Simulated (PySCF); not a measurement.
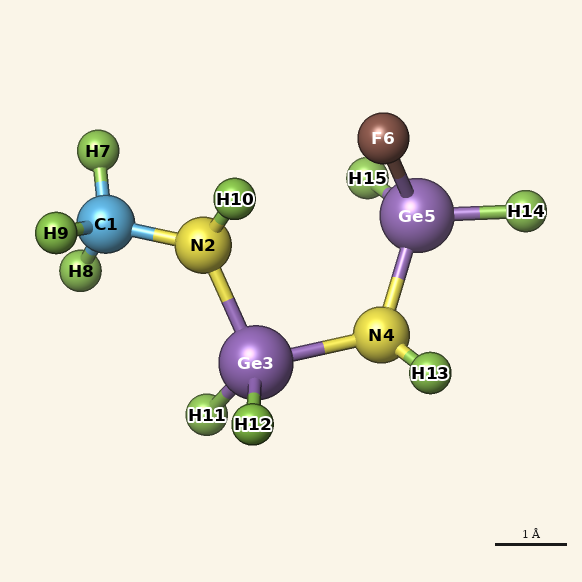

The computed structure is the end point of a PBE0-D3(BJ)/def2-SVP optimisation. No frequency run is at hand to confirm it as a minimum.

Which hydrogen bonds does the structure hold? Count O, N, F, S and Cl donors.

```
    D–H···A  D–H (Å)  H···A (Å)  angle (°)            kind
N2–H10···F6     1.02       2.27        127  intramolecular
```

Time and hardware: the PBE0-D3(BJ)/def2-SVP geometry optimisation behind this (15 atoms in its input) needed 2.8 min of wall time on one thread (processor not recorded).
